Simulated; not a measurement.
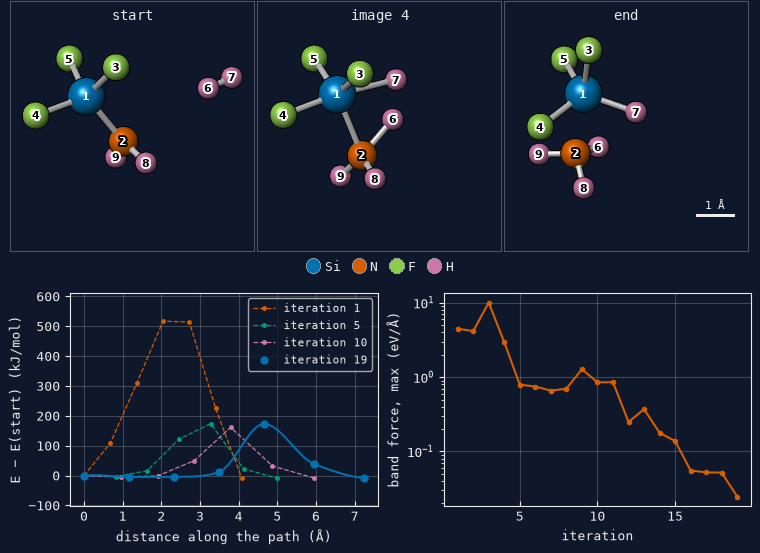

A search for the minimum-energy path of SiNH4F3, made up of SiNH₂F₃ and H₂ by the nudged elastic band. Images are numbered from 0 (start) to 6 (end). The plot follows the band through its iterations. Style: ball-and-stick. Shown at a tilt.

The calculation used RKS PBE0-D4/def2-SVP.

Input file:
```yaml
crystal:
  periodic: [false, false, false]
  atoms:
    - {symbol: Si, position_ang: [-0.703427, 0.092825, -1.017082]}
    - {symbol: N, position_ang: [0.548773, 0.712476, -0.094938]}
    - {symbol: F, position_ang: [-0.347375, -1.372893, -1.465852]}
    - {symbol: F, position_ang: [-1.037825, 0.880154, -2.343236]}
    - {symbol: F, position_ang: [-2.029193, 0.096541, -0.169248]}
    - {symbol: H, position_ang: [0.754932, -1.038443, 2.154143]}
    - {symbol: H, position_ang: [0.878720, -1.441650, 2.771100]}
    - {symbol: H, position_ang: [1.512668, 0.559715, -0.337793]}
    - {symbol: H, position_ang: [0.422627, 1.511274, 0.502906]}
basis:
  gaussian: {orbitals: def2-SVP}
hamiltonian: {xc: pbe0, dispersion: d4}
neb:
  images: 5
  climbing: true
  max_iterations: 40
  initial_path: idpp
  final_atoms:
    - {symbol: Si, position_ang: [-0.561134, -0.745419, -0.359001]}
    - {symbol: N, position_ang: [0.714416, 0.858324, 0.455281]}
    - {symbol: F, position_ang: [-1.497765, -1.906330, -0.957143]}
    - {symbol: F, position_ang: [-0.234629, 0.023957, -1.722534]}
    - {symbol: F, position_ang: [-1.641718, -0.022801, 0.572566]}
    - {symbol: H, position_ang: [0.789563, 0.796462, 1.464606]}
    - {symbol: H, position_ang: [0.473658, -1.589703, 0.258575]}
    - {symbol: H, position_ang: [1.648326, 0.825786, 0.061597]}
    - {symbol: H, position_ang: [0.309184, 1.759723, 0.226054]}
```

Launched with:
```bash
dft run in.yaml --threads 4 --pin off --events-out ev --progress --plain --max-ram 9574MiB
```

Q: Did the band converge, and can the barrier be trusted?

A: The run is converged, with reservations. The band converged in 19 iterations. The largest component of the band force went from 4.5 to 0.025 eV/Å. The climbing image converged on the top of the path. The largest force component is 1.00 eV/Å at the start and 0.83 eV/Å at the end; unless such forces sit on atoms held in place, that end is no minimum, and the barrier measured from it can be far off. The first iteration put the highest image at 517.5 kJ/mol. The energy climbs by 173.0 kJ/mol to image 4 and then falls by 181.3 kJ/mol, so the end point sits at −8.2 kJ/mol.

Limits of the set-up: the start holds two separate molecules, 2.9 Å apart at their closest, whose relative position is a soft coordinate.

Cost: 2.5 min on 4 threads of Intel Xeon Platinum 8259CL @ 2.50GHz, with other jobs on the host.
